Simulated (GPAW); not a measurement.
# 1T-IrSe2 monolayer: work function by functional and basis, part 2 of 2

Aim: the work function of both faces of 1T-IrSe2 monolayer, and its spread over functionals and bases.

GPAW 26.7.0; GPAW, PAW setups; layer in a repeated cell with vacuum, relaxation of atoms and in-plane cell (the session's first sound run).

So far, upper work function (eV): step 3 (the slab's potential, PBE, GPAW) 5.38; step 4 (self-consistent run: xc = "RPBE") 5.29; step 5 (self-consistent run: xc = "LDA") 5.61; step 6 (OptPBE vdW: xc = "optPBE-vdW", GPAW, PAW setups, GPAW) 5.62; step 7 (self-consistent run: xc = "vdW-DF2", GPAW, PAW setups, GPAW) 5.77.

**8. Self-consistent run: xc = "revPBE"**

Level of this step: GPAW, PAW setups; slab in vacuum (GPAW).

The same geometry under revPBE, to see how far the functional moves the levels against the vacuum.

Contents of run.py:

```python
import json
import numpy as np
from ase import Atoms
from gpaw import GPAW, PW

slab = Atoms(
    ['Se', 'Ir', 'Se'],
    positions=[
        [1.85591, 1.07151, 8.00000],
        [0.00000, 0.00000, 9.29964],
        [-0.00000, 2.14303, 10.59927]],
    cell=[[3.71183, -0.0, 0.0], [-1.85591, 3.21454, 0.0], [0.0, 0.0, 18.5993]],
    pbc=[True, True, False])

slab.calc = GPAW(mode=PW(400), xc='revPBE', kpts={'size': (9, 9, 1), 'gamma': True},
                 occupations={'name': 'fermi-dirac', 'width': 0.05}, nbands='160%',
                 convergence={'density': 1e-05}, maxiter=200,
                 poissonsolver={'dipolelayer': 'xy'},
                 symmetry={'tolerance': 1e-3}, txt='slab.txt')
result = {}
energy = slab.get_potential_energy()
fermi = slab.calc.get_fermi_level()
v = slab.calc.get_electrostatic_potential().mean((0, 1)) - fermi
n = slab.calc.get_pseudo_density().mean((0, 1))
L = slab.cell[2, 2]
z = np.arange(len(v)) * L / len(v)
low, high = slab.positions[:, 2].min(), slab.positions[:, 2].max()
below, above = np.interp([low - 5.8, high + 5.8], z, v)
slopes = [np.interp(x, z, np.gradient(v, z)) for x in (low - 5.8, high + 5.8)]
eps = np.array([[slab.calc.get_eigenvalues(k, s) for k in range(len(slab.calc.get_ibz_k_points()))]
                for s in range(slab.calc.get_number_of_spins())]) - fermi
top, bottom = eps[eps < 0].max(), eps[eps > 0].min()
dipole = slab.get_dipole_moment()[2]
print(f'energy {energy:.4f} eV, Fermi level {fermi:.4f} eV, dipole {dipole:.5f} e A')
print(f'potential 5.8 A off the faces, from the Fermi level: lower {below:.4f} eV, upper {above:.4f} eV')
print(f'slope of the potential there: lower {slopes[0]:.5f}, upper {slopes[1]:.5f} eV/A')
print(f'nearest levels on the mesh: {top:.4f} and {bottom:.4f} eV')
print('magnetic moment', round(slab.get_magnetic_moment(), 3))
result.update(energy=energy, fermi=fermi, dipole=dipole, below=below, above=above, slopes=slopes, edges=[top, bottom],
              z=z.tolist(), v=v.tolist(), n=n.tolist(), positions=slab.positions.tolist(),
              forces=slab.get_forces(apply_constraint=False).tolist(), moments=slab.get_magnetic_moments().tolist())
json.dump(result, open('result.json', 'w'))
```

On the command line:

```console
> OMP_NUM_THREADS=1 OPENBLAS_NUM_THREADS=1 python run.py
```

What it wrote:

```text
energy -15.8518 eV, Fermi level -1.7196 eV, dipole -0.00014 e A
potential 5.8 A off the faces, from the Fermi level: lower 5.2826 eV, upper 5.2870 eV
slope of the potential there: lower -0.00004, upper 0.00004 eV/A
nearest levels on the mesh: -0.0574 and 0.0257 eV
magnetic moment 0.0
```

It took 19 s on 1 thread of Intel Xeon Platinum 8375C at 2.90GHz (Ice Lake), shared host; peak memory 0.2 GiB.

Numbers from this step:

```
levels nearest the Fermi level on the mesh : -0.05739, 0.02566 eV from the Fermi level
upper work function                        : 5.287 eV
lower work function                        : 5.283 eV
```

The electrostatic potential energy of an electron (without an applied field's), less the Fermi level, planar mean by z:

| z (Å) | electrostatic potential energy of an electron (without an applied field's), less the Fermi level, planar mean (eV) |
| --- | --- |
| 0 | 5.28 |
| 1 | 5.28 |
| 2 | 5.28 |
| 3 | 5.28 |
| 4 | 5.28 |
| 5 | 5.27 |
| 6 | 5.16 |
| 7 | 3.03 |
| 8 | -15.6 |
| 9 | -12.3 |
| 10 | -7.93 |
| 11 | -6.53 |
| 12 | 4.60 |
| 13 | 5.25 |
| 14 | 5.28 |
| 15 | 5.29 |
| 16 | 5.29 |
| 17 | 5.29 |
| 18 | 5.29 |

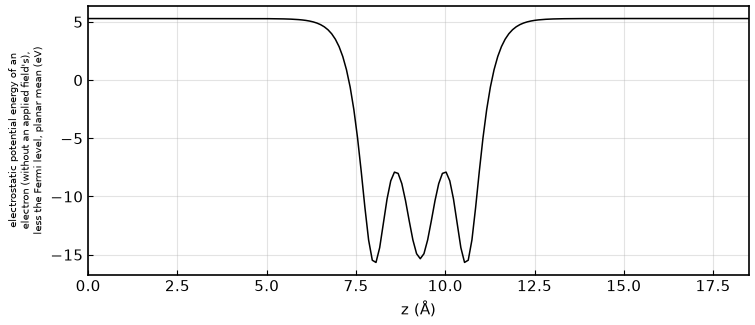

Electrostatic potential energy of an electron (without an applied field's), less the Fermi level, planar mean against z.

The upper face's work function is 5.287 eV, against 5.377 eV in the first plane-wave PBE run at this geometry.

**9. Real-space grid: mode = "fd"**

A real-space grid is a second complete basis, so it checks the plane-wave result.

Edit run.py of step 8 so:

```diff
@@ -3,3 +3,3 @@
 from ase import Atoms
-from gpaw import GPAW, PW
+from gpaw import GPAW
 
@@ -14,3 +14,3 @@
 
-slab.calc = GPAW(mode=PW(400), xc='revPBE', kpts={'size': (9, 9, 1), 'gamma': True},
+slab.calc = GPAW(mode='fd', h=0.18, xc='PBE', kpts={'size': (9, 9, 1), 'gamma': True},
                  occupations={'name': 'fermi-dirac', 'width': 0.05}, nbands='160%',
```

What it wrote:

```text
energy -16.8512 eV, Fermi level -5.3744 eV, dipole -0.00028 e A
potential 5.8 A off the faces, from the Fermi level: lower 5.3722 eV, upper 5.3767 eV
slope of the potential there: lower -0.00001, upper 0.00001 eV/A
nearest levels on the mesh: -0.0563 and 0.0239 eV
magnetic moment 0.0
```

Elapsed: 62 s, on 1 thread; peak memory 0.36 GiB.

Numbers from this step:

```yaml
dipole_along_the_normal: -2.79e-4 e·Å
levels_nearest_the_fermi_level_on_the_mesh: -0.05632, 0.02390 eV from the Fermi level
upper_work_function: 5.377 eV
lower_work_function: 5.372 eV
```

The upper face's work function is 5.377 eV, against 5.377 eV in the first plane-wave PBE run at this geometry.

**10. Atomic orbitals: mode = "lcao"**

Atom-centred orbitals end a few angstrom from the surface, which tests how much the density's tail matters.

Edit run.py of step 9 so:

```diff
@@ -14,4 +14,4 @@
 
-slab.calc = GPAW(mode='fd', h=0.18, xc='PBE', kpts={'size': (9, 9, 1), 'gamma': True},
-                 occupations={'name': 'fermi-dirac', 'width': 0.05}, nbands='160%',
+slab.calc = GPAW(mode='lcao', basis='dzp', h=0.18, xc='PBE', kpts={'size': (9, 9, 1), 'gamma': True},
+                 occupations={'name': 'fermi-dirac', 'width': 0.05}, nbands='120%',
                  convergence={'density': 1e-05}, maxiter=200,
```

What it wrote:

```text
energy -15.8836 eV, Fermi level -5.2231 eV, dipole -0.00028 e A
potential 5.8 A off the faces, from the Fermi level: lower 5.2209 eV, upper 5.2253 eV
slope of the potential there: lower 0.00000, upper 0.00000 eV/A
nearest levels on the mesh: -0.0693 and 0.0276 eV
magnetic moment 0.0
```

Elapsed: 35 s, on 1 thread; peak memory 0.23 GiB.

Numbers from this step:

| Quantity | Value |
| --- | --- |
| levels nearest the Fermi level on the mesh | -0.06926, 0.02763 eV from the Fermi level |
| upper work function | 5.225 eV |
| lower work function | 5.221 eV |

Electrostatic potential energy of an electron (without an applied field's), less the Fermi level, planar mean against z:

| z (Å) | electrostatic potential energy of an electron (without an applied field's), less the Fermi level, planar mean (eV) |
| --- | --- |
| 0 | 5.22 |
| 2 | 5.22 |
| 4 | 5.22 |
| 6 | 5.15 |
| 8 | -15.6 |
| 10 | -8.01 |
| 12 | 4.63 |
| 14 | 5.23 |
| 16 | 5.23 |
| 18 | 5.23 |

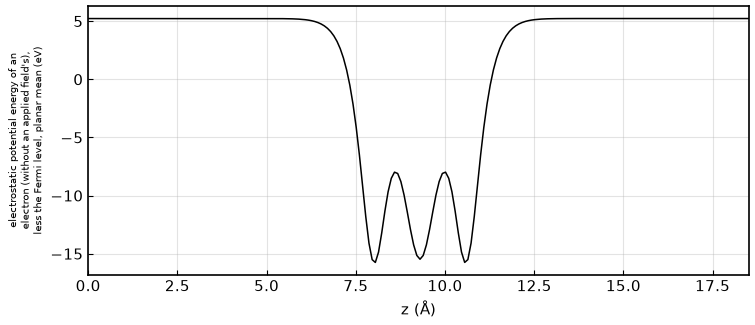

Electrostatic potential energy of an electron (without an applied field's), less the Fermi level, planar mean, plotted against z.

The upper face's work function is 5.225 eV, against 5.377 eV in the first plane-wave PBE run at this geometry.

**11. All levels side by side**

Times are for 1 thread of Intel Xeon Platinum 8375C at 2.90GHz (Ice Lake), shared host. The runs compared:

| no. | run | upper work function (eV) | lower work function (eV) | time | memory (GiB) |
| --- | --- | --- | --- | --- | --- |
| 1 | pw | 5.377 | 5.372 | 18 s | 0.2 |
| 2 | RPBE | 5.294 | 5.290 | 19 s | 0.2 |
| 3 | LDA | 5.606 | 5.602 | 16 s | 0.19 |
| 4 | optPBE vdW | 5.620 | 5.615 | 27 s | 0.35 |
| 5 | vdW DF2 | 5.770 | 5.766 | 28 s | 0.35 |
| 6 | revPBE | 5.287 | 5.283 | 19 s | 0.2 |
| 7 | fd | 5.377 | 5.372 | 62 s | 0.36 |
| 8 | lcao | 5.225 | 5.221 | 35 s | 0.23 |

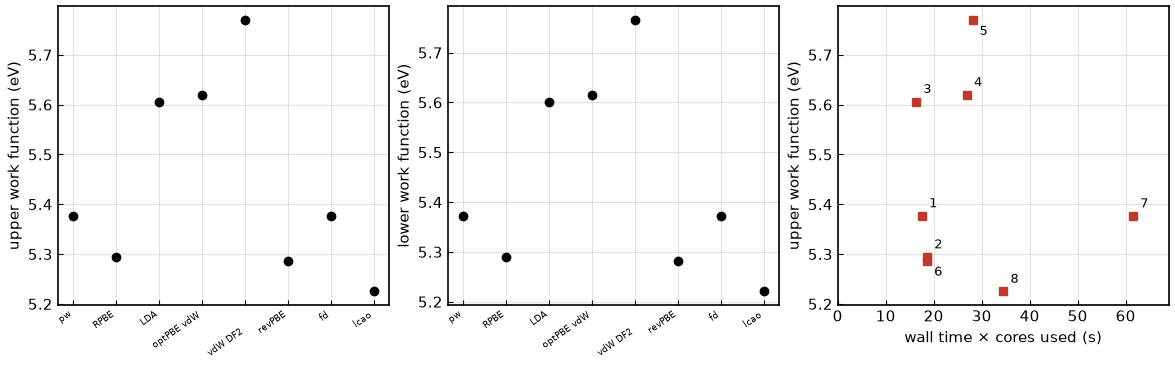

The series as plots; the last panel sets the first result against cost, with the runs numbered as in the table.

**12. Side by side**

Results and costs are gathered.

This step: comparison of work functions, dipole and cost (GPAW 26.7.0).

Ladder, by row:

| step | code | work function, upper (eV) | work function, lower (eV) | dipole (e Å) | wall time (s) | peak memory (GiB) | threads |
| --- | --- | --- | --- | --- | --- | --- | --- |
| pw | GPAW | 5.377 | 5.372 | -1.37e-4 | 17.6 | 0.2 | 1 |
| RPBE | GPAW | 5.294 | 5.29 | -1.37e-4 | 18.67 | 0.2 | 1 |
| LDA | GPAW | 5.606 | 5.602 | -1.35e-4 | 16.37 | 0.19 | 1 |
| optPBE-vdW | GPAW | 5.62 | 5.615 | -1.37e-4 | 26.96 | 0.35 | 1 |
| vdW-DF2 | GPAW | 5.77 | 5.766 | -1.37e-4 | 28.1 | 0.35 | 1 |
| revPBE | GPAW | 5.287 | 5.283 | -1.37e-4 | 18.65 | 0.2 | 1 |
| fd | GPAW | 5.377 | 5.372 | -2.79e-4 | 61.57 | 0.36 | 1 |
| lcao | GPAW | 5.225 | 5.221 | -2.79e-4 | 34.54 | 0.23 | 1 |

**13. A changed run**

One more run, with changed settings.

This step: GPAW, PAW setups; slab in vacuum (GPAW 26.7.0).

Edit run.py of step 10 so:

```diff
@@ -3,3 +3,3 @@
 from ase import Atoms
-from gpaw import GPAW
+from gpaw import GPAW, PW
 
@@ -14,5 +14,5 @@
 
-slab.calc = GPAW(mode='lcao', basis='dzp', h=0.18, xc='PBE', kpts={'size': (9, 9, 1), 'gamma': True},
-                 occupations={'name': 'fermi-dirac', 'width': 0.05}, nbands='120%',
-                 convergence={'density': 1e-05}, maxiter=200,
+slab.calc = GPAW(mode=PW(400), xc='PBE', kpts={'size': (9, 9, 1), 'gamma': True},
+                 occupations={'name': 'fermi-dirac', 'width': 0.05}, nbands='80%',
+                 convergence={'density': 1e-05}, maxiter=100,
                  poissonsolver={'dipolelayer': 'xy'},
```

What it wrote:

```text
ValueError: Too few bands!  Electrons: 27.0, bands: 80%
```

It took 0.73 s on 1 thread; peak memory 0.11 GiB.

The input was rejected at the start.

The program's message: “ValueError: Too few bands! Electrons: 27.0, bands: 80%”

The change that led to it: nbands = "80 % of the filled bands".

**14. What came out**

* work function, both faces: 5.38 eV
* dipole along the normal: -1.4e-4 e Å, near the numerical noise

**Reading.** With plane waves and PBE the work function is 5.38 eV on the upper face and 5.37 eV on the lower. Over the sound runs of the table the upper face's work function spans 5.225 (lcao) to 5.770 eV (vdW-DF2). Atomic orbitals miss the plane-wave value by -0.15 eV, since they describe the tail of the density in the vacuum poorly. The starting lattice was a guess from atomic radii; the relaxation moved it by 4 %. The cell holds an odd number of electrons, so without spin polarisation it must come out metallic and without a moment, whatever its true state. The layer's cell and atoms come from the relaxation; spin-orbit coupling and temperature are left out.

[Logs are printed without paths, hosts, clocks, repeated set-up lines and the standing remarks that a program may print on its own settings, such as how far it seeks lower states.]

[Hosts, paths, dates, database ids (printed as entryN), source tags and the programs' standing remarks are cut or masked in the printed files.]
